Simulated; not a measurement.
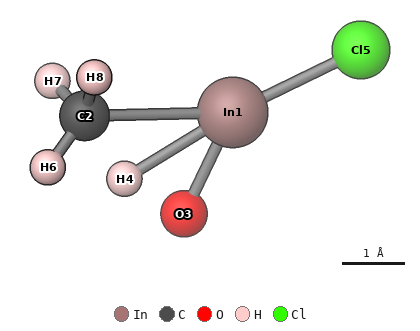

**Figure 1.** The starting structure (ball-and-stick view, seen at a tilt; atoms are numbered from 1 in the order of the input). Sticks mark near contacts.

# Geometry relaxation of CH4ClInO

The run: geometry relaxation of CH4ClInO. Method and program: RKS PBE0/def2-SVP.

The input holds or restrains some coordinates. It belongs to a series of runs on one base structure; here: pulled along the bonds that form and break, towards end A. Figures and captions count atoms from 1; the log counts them from 0 in places.

### Log
```
The last accepted step is kept in [file] (removed where the run ends without a failure and the disk answers)
Engine: dft, x86_64-unknown-linux-gnu
Functional definition: PBE0
  parameter a = 0.25
  parameter kappa = 0.804
  parameter beta = 0.06672455060314922
  exchange = (1 - a)*pbe_x(kappa = kappa, mu = beta*pi^2/3) + a*exact_x
  correlation = pbe_c(beta = beta)
1063 factors; integrals over basis functions are off by at most 3.2e-4 eV
mean field evaluation 1: about -20818.4071 eV, gradient 7.0e1 eV
mean field evaluation 2: about -20676.4749 eV, gradient 2.0e2 eV
mean field evaluation 4: about -20829.0617 eV, gradient 2.0e1 eV
mean field evaluation 8: about -20830.0065 eV, gradient 2.0e-1 eV
mean field evaluation 16: about -20830.0347 eV, gradient 2.5e-5 eV
mean field -20830.03467293 eV, -765.4896551255 hartree, gradient 2.6e-5 eV, S^2 0.000000; 0 other end points of the search recorded, 0 dependent functions left out
the calculation of the forces begins
reference -20830.03470655 eV, -765.4896563612 hartree; 28, 28 occupied and 64, 64 virtual orbitals, 1063 factors
relax step   1: F+E_penalty+E_count = -20830.03467293 eV  Δ(F+E_penalty+E_count) = +0.000e0 eV  max|allowed force component| = 2.252e0 eV/Å  E_restraint = 17.27369854 eV  max|allowed force component, restraints' pulls added| = 3.074e1 eV/Å  Δτ_max = 0.0000 Å  (29 SCF iters, accepted)
  distance H 3 - C 1 = 1.4055 Å
  distance In 0 - C 1 = 2.5392 Å
  distance H 3 - O 2 = 1.2740 Å
these checks for a lower state are left out or cut short: starts, cluster_reference, orbital_swaps, neighbouring_geometries, increment
1063 factors; integrals over basis functions are off by at most 3.2e-4 eV
mean field -20830.86554802 eV, -765.5201892218 hartree, gradient 8.6e-6 eV, S^2 0.000000; 0 other end points of the search recorded, 0 dependent functions left out
the calculation of the forces begins
reference -20830.86558179 eV, -765.5201904631 hartree; 28, 28 occupied and 64, 64 virtual orbitals, 1063 factors
relax step   2: F+E_penalty+E_count = -20830.86554802 eV  Δ(F+E_penalty+E_count) = -8.309e-1 eV  max|allowed force component| = 2.780e0 eV/Å  E_restraint = 8.35403484 eV  max|allowed force component, restraints' pulls added| = 2.162e1 eV/Å  Δτ_max = 0.1947 Å  (38 SCF iters, accepted)
  distance H 3 - C 1 = 1.6926 Å
  distance In 0 - C 1 = 2.4698 Å
  distance H 3 - O 2 = 1.0884 Å
these checks for a lower state are left out or cut short: starts, cluster_reference, orbital_swaps, neighbouring_geometries, increment
1063 factors; integrals over basis functions are off by at most 3.7e-4 eV
mean field evaluation 32: about -20831.2905 eV, gradient 2.0e-5 eV
mean field -20831.29051578 eV, -765.5358064989 hartree, gradient 2.0e-5 eV, S^2 0.000000; 0 other end points of the search recorded, 0 dependent functions left out
the calculation of the forces begins
reference -20831.29054943 eV, -765.5358077356 hartree; 28, 28 occupied and 64, 64 virtual orbitals, 1063 factors
relax step   3: F+E_penalty+E_count = -20831.29051578 eV  Δ(F+E_penalty+E_count) = -4.250e-1 eV  max|allowed force component| = 4.007e0 eV/Å  E_restraint = 3.19230368 eV  max|allowed force component, restraints' pulls added| = 9.899e0 eV/Å  Δτ_max = 0.1947 Å  (30 SCF iters, accepted)
  distance H 3 - C 1 = 1.9663 Å
  distance In 0 - C 1 = 2.3982 Å
  distance H 3 - O 2 = 0.9231 Å
these checks for a lower state are left out or cut short: starts, cluster_reference, orbital_swaps, neighbouring_geometries, increment
1063 factors; integrals over basis functions are off by at most 3.7e-4 eV
mean field -20831.98262930 eV, -765.5612412018 hartree, gradient 2.6e-5 eV, S^2 0.000000; 0 other end points of the search recorded, 0 dependent functions left out
the calculation of the forces begins
reference -20831.98266300 eV, -765.5612424402 hartree; 28, 28 occupied and 64, 64 virtual orbitals, 1063 factors
relax step   4: F+E_penalty+E_count = -20831.98262930 eV  Δ(F+E_penalty+E_count) = -6.921e-1 eV  max|allowed force component| = 2.890e0 eV/Å  E_restraint = 0.59641842 eV  max|allowed force component, restraints' pulls added| = 5.267e0 eV/Å  Δτ_max = 0.1943 Å  (30 SCF iters, accepted)
  distance H 3 - C 1 = 2.2000 Å
  distance In 0 - C 1 = 2.2836 Å
  distance H 3 - O 2 = 0.9586 Å
these checks for a lower state are left out or cut short: starts, cluster_reference, orbital_swaps, neighbouring_geometries, increment
1063 factors; integrals over basis functions are off by at most 3.6e-4 eV
mean field -20832.59171229 eV, -765.5836245889 hartree, gradient 1.7e-5 eV, S^2 0.000000; 0 other end points of the search recorded, 0 dependent functions left out
the calculation of the forces begins
reference -20832.59174599 eV, -765.5836258274 hartree; 28, 28 occupied and 64, 64 virtual orbitals, 1063 factors
relax step   5: F+E_penalty+E_count = -20832.59171229 eV  Δ(F+E_penalty+E_count) = -6.091e-1 eV  max|allowed force component| = 1.101e0 eV/Å  E_restraint = 0.01050883 eV  max|allowed force component, restraints' pulls added| = 1.519e0 eV/Å  Δτ_max = 0.1967 Å  (30 SCF iters, accepted)
  distance H 3 - C 1 = 2.3799 Å
  distance In 0 - C 1 = 2.1849 Å
  distance H 3 - O 2 = 0.9941 Å
these checks for a lower state are left out or cut short: starts, cluster_reference, orbital_swaps, neighbouring_geometries, increment
1063 factors; integrals over basis functions are off by at most 4.0e-4 eV
mean field -20832.78451758 eV, -765.5907100524 hartree, gradient 2.5e-5 eV, S^2 0.000000; 0 other end points of the search recorded, 0 dependent functions left out
the calculation of the forces begins
reference -20832.78455127 eV, -765.5907112907 hartree; 28, 28 occupied and 64, 64 virtual orbitals, 1063 factors
relax step   6: F+E_penalty+E_count = -20832.78451758 eV  Δ(F+E_penalty+E_count) = -1.928e-1 eV  max|allowed force component| = 1.031e0 eV/Å  E_restraint = 0.01119124 eV  max|allowed force component, restraints' pulls added| = 7.859e-1 eV/Å  Δτ_max = 0.1948 Å  (29 SCF iters, accepted)
  distance H 3 - C 1 = 2.3969 Å
  distance In 0 - C 1 = 2.1761 Å
  distance H 3 - O 2 = 0.9725 Å
these checks for a lower state are left out or cut short: starts, cluster_reference, orbital_swaps, neighbouring_geometries, increment
1063 factors; integrals over basis functions are off by at most 4.1e-4 eV
mean field -20832.82277705 eV, -765.5921160620 hartree, gradient 1.1e-5 eV, S^2 0.000000; 0 other end points of the search recorded, 0 dependent functions left out
the calculation of the forces begins
reference -20832.82281074 eV, -765.5921173004 hartree; 28, 28 occupied and 64, 64 virtual orbitals, 1063 factors
relax step   7: F+E_penalty+E_count = -20832.82277705 eV  Δ(F+E_penalty+E_count) = -3.826e-2 eV  max|allowed force component| = 8.300e-1 eV/Å  E_restraint = 0.02226888 eV  max|allowed force component, restraints' pulls added| = 4.956e-1 eV/Å  Δτ_max = 0.0994 Å  (30 SCF iters, accepted)
  distance H 3 - C 1 = 2.4054 Å
  distance In 0 - C 1 = 2.1668 Å
  distance H 3 - O 2 = 0.9777 Å
these checks for a lower state are left out or cut short: starts, cluster_reference, orbital_swaps, neighbouring_geometries, increment
1063 factors; integrals over basis functions are off by at most 4.0e-4 eV
mean field evaluation 64: about -20832.8099 eV, gradient 3.8e-1 eV
mean field -20832.81121869 eV, -765.5916913001 hartree, gradient 1.1e-5 eV, S^2 0.000000; 0 other end points of the search recorded, 0 dependent functions left out
the calculation of the forces begins
reference -20832.81125229 eV, -765.5916925350 hartree; 28, 28 occupied and 64, 64 virtual orbitals, 1063 factors
relax step   8: F+E_penalty+E_count = -20832.81121869 eV  Δ(F+E_penalty+E_count) = +1.156e-2 eV  max|allowed force component| = 8.163e-1 eV/Å  E_restraint = 0.01426054 eV  max|allowed force component, restraints' pulls added| = 2.347e-1 eV/Å  Δτ_max = 0.2000 Å  (30 SCF iters, rejected (line search))
  distance H 3 - C 1 = 2.3993 Å
  distance In 0 - C 1 = 2.1705 Å
  distance H 3 - O 2 = 0.9717 Å
these checks for a lower state are left out or cut short: starts, cluster_reference, orbital_swaps, neighbouring_geometries, increment
1063 factors; integrals over basis functions are off by at most 3.9e-4 eV
mean field -20832.83433008 eV, -765.5925406280 hartree, gradient 1.2e-5 eV, S^2 0.000000; 0 other end points of the search recorded, 0 dependent functions left out
the calculation of the forces begins
reference -20832.83436375 eV, -765.5925418655 hartree; 28, 28 occupied and 64, 64 virtual orbitals, 1063 factors
relax step   9: F+E_penalty+E_count = -20832.83433008 eV  Δ(F+E_penalty+E_count) = -1.155e-2 eV  max|allowed force component| = 7.570e-1 eV/Å  E_restraint = 0.01324051 eV  max|allowed force component, restraints' pulls added| = 6.170e-2 eV/Å  Δτ_max = 0.1000 Å  (30 SCF iters, accepted)
  distance H 3 - C 1 = 2.3975 Å
  distance In 0 - C 1 = 2.1690 Å
  distance H 3 - O 2 = 0.9721 Å
```

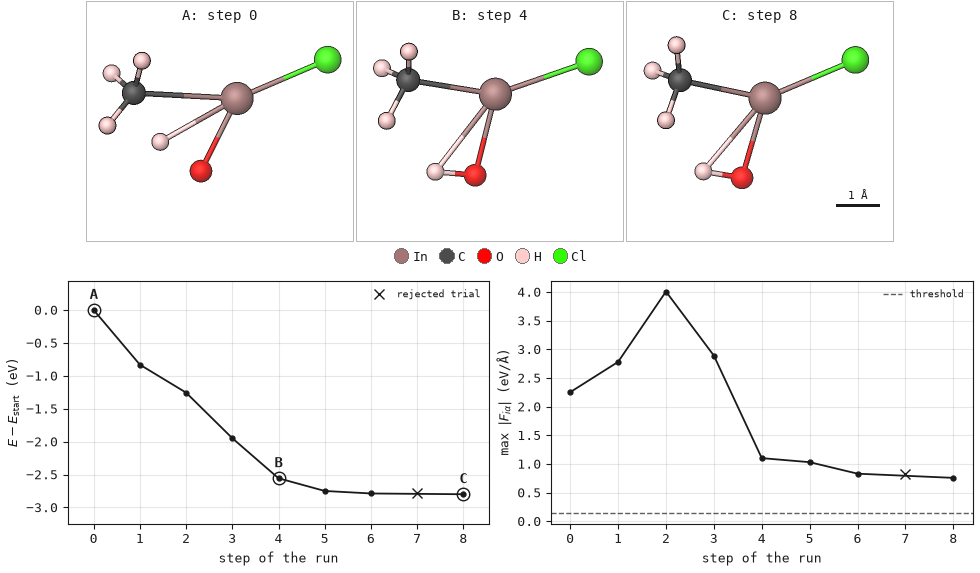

**Figure 2.** Frames of the restrained relaxation (ball-and-stick view, seen at a tilt) above the curves, on which the letters mark them (the first geometry is step 0 here and step 1 in the log).

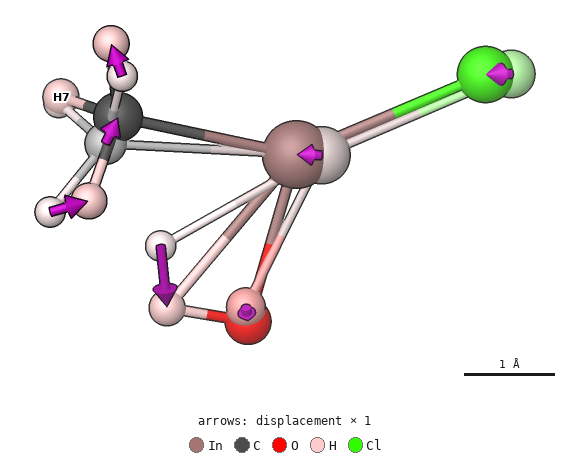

**Figure 3.** Start (faint) and end (solid) with the displacements as pink arrows, at true length (ball-and-stick view, seen at a tilt). The two geometries are laid on each other by the best rigid fit. After 8 geometry steps the energy has fallen by 2.800 eV. The largest force component goes from 2.3 to 0.76 eV/Å. The line search rejected the trial step at point 7 (counted from 0) and went back. The largest move after the best rigid fit is that of H4, 0.77 Å. Largest moves by element: H 0.77 Å, Cl 0.35 Å, C 0.34 Å, In 0.30 Å, O 0.23 Å. Among the contacts that change: In1–C2 2.539 → 2.169 Å, O3–H4 1.274 → 0.972 Å, In1–H4 2.079 → 2.251 Å, In1–O3 1.917 → 2.011 Å. New bonds form: O3–H4 (1.27 → 0.97 Å). Among the angles that change: C2–In1–H4 33.6° → 65.7°, In1–C2–H6 129.5° → 104.8°, H4–In1–Cl5 172.3° → 149.9°. (Atoms are counted from 1 in the order of the input.)

```
1063 factors; integrals over basis functions are off by at most 3.9e-4 eV
mean field -20832.83433008 eV, -765.5925406280 hartree, gradient 1.2e-5 eV, S^2 0.000000; 1 other end points of the search recorded, 0 dependent functions left out
the calculation of the forces begins
reference -20832.83436375 eV, -765.5925418655 hartree; 28, 28 occupied and 64, 64 virtual orbitals, 1063 factors
Total energy: -20832.83436375 eV, -765.5925418655 hartree
Atom 0 at    -0.762429     0.137616    -0.851610 Å, force     0.208077     0.045768     0.256460 eV/Å
Atom 1 at     0.593425     0.547427     0.791072 Å, force    -0.041352     0.693258     0.046633 eV/Å
Atom 2 at    -0.317494    -1.822083    -0.788084 Å, force    -0.032704     0.002490    -0.015687 eV/Å
Atom 3 at     0.295341    -1.678939    -0.047126 Å, force    -0.074273    -0.756967    -0.251625 eV/Å
Atom 4 at    -2.291501     1.086343    -2.322745 Å, force    -0.005880     0.010648    -0.013230 eV/Å
Atom 5 at     1.449461    -0.123977     0.622233 Å, force    -0.042135     0.049566     0.000960 eV/Å
Atom 6 at     0.080460     0.270839     1.724411 Å, force     0.002833    -0.011329    -0.030806 eV/Å
Atom 7 at     0.952537     1.582774     0.871948 Å, force    -0.014566    -0.033433     0.007293 eV/Å
Dipole moment:     0.347358     0.396872     0.479275 e Å
```

### Trajectory as extended XYZ (Å, eV, eV/Å), 9 frames, from step=1 to step=9
```
8
Properties=species:S:1:pos:R:3:forces:R:3 step=1 energy=-20830.03467
In   -0.9589    0.1259   -1.0751   -0.1710   0.5723  -0.0838
C     0.6986    0.2364    0.8453   -0.7319   1.3218   0.1403
O    -0.2258   -1.6169   -0.7615    1.3755  -0.2100   1.6008
H     0.3715   -0.9268    0.1273   -1.2259  -1.8572  -2.2515
Cl   -2.5740    1.0358   -2.5244    0.2175   0.1696   0.2690
H     1.6158   -0.3282    1.0013    0.3986  -0.3418  -0.0633
H     0.0739    0.2061    1.7369   -0.0558   0.0464   0.3607
H     0.9987    1.2677    0.6503    0.1930   0.2990   0.0278
8
Properties=species:S:1:pos:R:3:forces:R:3 step=2 energy=-20830.86555
In   -0.9064    0.1395   -1.0115   -0.7255   1.9791  -0.2520
C     0.6860    0.3383    0.8660   -0.2282  -1.4797  -0.1202
O    -0.2154   -1.6276   -0.7520    1.8041  -0.6799   1.9487
H     0.3224   -1.0829    0.0217   -1.0745  -2.7798  -2.2324
Cl   -2.5666    1.0354   -2.5168    0.7128  -0.2372   0.6778
H     1.6033   -0.3172    0.9962   -0.9800   0.3244  -0.6883
H     0.0694    0.2147    1.7458   -0.3234   0.4017   0.5150
H     1.0071    1.2997    0.6506    0.8147   2.4715   0.1513
8
Properties=species:S:1:pos:R:3:forces:R:3 step=3 energy=-20831.29052
In   -0.8634    0.1776   -0.9507   -0.5622   1.4858  -0.1978
C     0.6675    0.4292    0.8781   -0.0854  -4.0069  -0.1533
O    -0.2027   -1.6465   -0.7420   -1.4952  -2.5172  -2.3360
H     0.2902   -1.2525   -0.0682    1.9450  -0.1392   2.0367
Cl   -2.5542    1.0296   -2.5054    0.9791  -0.3930   0.9186
H     1.5777   -0.3078    0.9807   -1.7031   1.0334  -0.9175
H     0.0631    0.2233    1.7524   -0.3667   0.7369   0.5090
H     1.0216    1.3471    0.6551    1.2885   3.8000   0.1404
8
Properties=species:S:1:pos:R:3:forces:R:3 step=4 energy=-20831.98263
In   -0.8045    0.2165   -0.8710   -0.4527   0.2299  -0.4158
C     0.6372    0.5015    0.8769    0.4724  -2.8897  -0.4828
O    -0.2582   -1.7124   -0.8210   -0.5472  -0.2658  -0.6333
H     0.3157   -1.4421   -0.1023    0.5745  -0.8582   0.3213
Cl   -2.5127    1.0154   -2.4655    1.1139  -0.3724   1.0713
H     1.5188   -0.2727    0.9455   -1.5681   1.1525  -0.8623
H     0.0528    0.2537    1.7642   -0.2370   0.9420   0.3581
H     1.0508    1.4401    0.6732    0.6441   2.0617   0.6437
8
Properties=species:S:1:pos:R:3:forces:R:3 step=5 energy=-20832.59171
In   -0.7813    0.2268   -0.8379   -0.0363  -0.1848  -0.0904
C     0.5903    0.5363    0.8344    0.7422  -0.6740   0.0366
O    -0.2965   -1.7173   -0.8580    0.6455  -0.2442   0.6411
H     0.3637   -1.6321   -0.1197   -0.8371  -0.6133  -1.1011
Cl   -2.4233    0.9982   -2.3756    0.5319  -0.1113   0.5250
H     1.4302   -0.2299    0.8621   -0.8903   0.5623  -0.6629
H     0.0407    0.3151    1.7632   -0.0879   0.7515   0.0218
H     1.0761    1.5030    0.7315   -0.0680   0.5137   0.6300
8
Properties=species:S:1:pos:R:3:forces:R:3 step=6 energy=-20832.78452
In   -0.7579    0.1458   -0.8423    0.0958   0.3898   0.2688
C     0.5780    0.5722    0.8218    0.4099  -0.0715  -0.1378
O    -0.2763   -1.7958   -0.8590    0.1017   0.0032   0.1037
H     0.3369   -1.6162   -0.1259    0.0237  -1.0307  -0.2394
Cl   -2.3432    1.0019   -2.2949   -0.1147   0.1214  -0.1091
H     1.3383   -0.2422    0.6907   -0.3431   0.5987   0.1685
H     0.0291    0.3885    1.7586    0.0272   0.1160  -0.0384
H     1.0948    1.5458    0.8510   -0.2005  -0.1269  -0.0164
8
Properties=species:S:1:pos:R:3:forces:R:3 step=7 energy=-20832.82278
In   -0.7550    0.1516   -0.8496    0.2452  -0.0036   0.2296
C     0.5868    0.5539    0.8035    0.3837   0.4465   0.0409
O    -0.2631   -1.7991   -0.8593    0.0706   0.0707   0.2890
H     0.2858   -1.6707   -0.0604   -0.1434  -0.8300  -0.5220
Cl   -2.3321    1.0460   -2.2945   -0.0548   0.0747  -0.0638
H     1.4082   -0.1916    0.6832   -0.3717   0.3870   0.0092
H     0.0462    0.3406    1.7390    0.0258   0.0921  -0.0303
H     1.0231    1.5693    0.8381   -0.1554  -0.2374   0.0475
8
Properties=species:S:1:pos:R:3:forces:R:3 step=8 energy=-20832.81122 accepted=F
In   -0.8569    0.1009   -0.7686    0.4242   0.1868   0.0219
C     0.5925    0.5433    0.7853   -0.3158   0.8163   0.2200
O    -0.3670   -1.8462   -0.7335   -0.0558  -0.0624  -0.0559
H     0.3239   -1.6822   -0.0701   -0.1020  -0.7492  -0.1787
Cl   -2.1910    1.1262   -2.3796   -0.0691  -0.0477   0.0821
H     1.4770   -0.0631    0.5463   -0.0216  -0.0285   0.0090
H     0.1381    0.2224    1.7364    0.1263  -0.0737  -0.0502
H     0.8832    1.5988    0.8839    0.0137  -0.0416  -0.0483
8
Properties=species:S:1:pos:R:3:forces:R:3 step=9 energy=-20832.83433
In   -0.7624    0.1376   -0.8516    0.2081   0.0458   0.2565
C     0.5934    0.5474    0.7911   -0.0414   0.6933   0.0466
O    -0.3175   -1.8221   -0.7881   -0.0327   0.0025  -0.0157
H     0.2953   -1.6789   -0.0471   -0.0743  -0.7570  -0.2516
Cl   -2.2915    1.0863   -2.3227   -0.0059   0.0106  -0.0132
H     1.4495   -0.1240    0.6222   -0.0421   0.0496   0.0010
H     0.0805    0.2708    1.7244    0.0028  -0.0113  -0.0308
H     0.9525    1.5828    0.8719   -0.0146  -0.0334   0.0073
```

This output came from the following input.

### The input
```yaml
crystal:
  periodic: [false, false, false]
  atoms:
    - { symbol: In, position_ang: [-0.9589, 0.1259, -1.0751] }
    - { symbol: C, position_ang: [0.6986, 0.2364, 0.8453] }
    - { symbol: O, position_ang: [-0.2258, -1.6169, -0.7615] }
    - { symbol: H, position_ang: [0.3715, -0.9268, 0.1273] }
    - { symbol: Cl, position_ang: [-2.574, 1.0358, -2.5244] }
    - { symbol: H, position_ang: [1.6158, -0.3282, 1.0013] }
    - { symbol: H, position_ang: [0.0739, 0.2061, 1.7369] }
    - { symbol: H, position_ang: [0.9987, 1.2677, 0.6503] }
basis:
  gaussian: { orbitals: def2-SVP }
hamiltonian:
  xc: pbe0
relax:
  f_tol: 0.15
  max_steps: 25
  restrain:
    - { distance: [3, 1], at: 2.37, k: 30.0 }
    - { distance: [0, 1], at: 2.18, k: 30.0 }
    - { distance: [3, 2], at: 0.97, k: 30.0 }
```

Launch command:
```bash
dft run input.yaml --threads 2 --pin off --max-ram 3072MiB --backend cpu --events-out ev --progress --plain --runs-dir out
```

### Key numbers

| quantity | value |
| --- | --- |
| outcome | converged under the restraints of the input |
| total energy | −20832.8344 eV |
| mean-field energy | −20832.8344 eV |
| largest force (length of the vector) at the end, held atoms and coordinates included | 0.801 eV/Å |
| hardware | 2 threads of AMD EPYC (Zen 5), 16 GiB of memory available, shared host |
| wall time | 12 s (CPU time 22 s) |
| peak memory | 0.21 GiB |
